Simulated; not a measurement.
# Emission and its phonon sideband, S = 19.6

A model of a colour centre with displaced harmonic modes; the modes are chosen for illustration and stand for no material. The left panel shows six vibrations and how strongly an electronic transition excites each, the right one the spectrum that follows, at 0 K, 4 K and 200 K. The transition without any vibration lies at 2.610 eV (dashed).

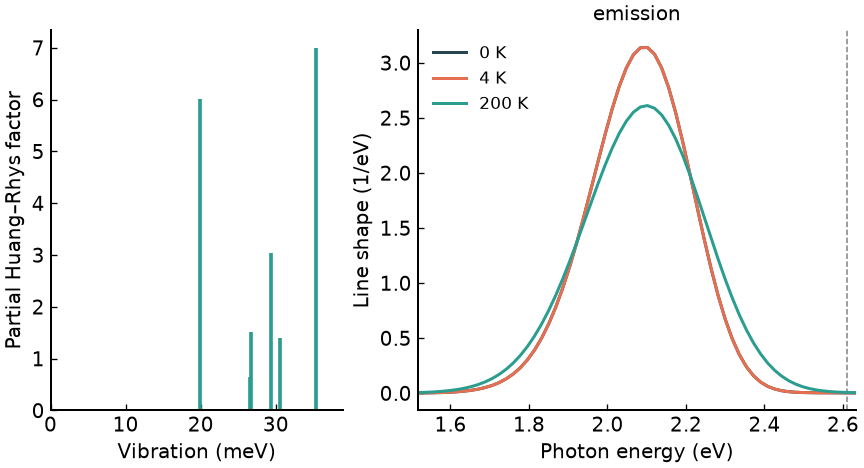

The Huang–Rhys factors add up to 19.60, the mean number of quanta that the transition leaves behind at low temperature. The mode at 35.4 meV carries the largest part of the relaxation energy, which is 0.56 eV in all. At absolute zero the zero-phonon line has a share exp(−19.60) = 3.1 × 10⁻⁹ of the line shape, before the factor of the photon energy that emission and absorption add, so the spectrum is all sideband. From 0 K to 200 K the emission's width at half height goes from 288 to 342 meV.

Unless a measurement is named, the values are calculated.

The run (sum-sidebands (post-processing)) took 0.67 s on 1 thread of Arm Neoverse N1, shared host.
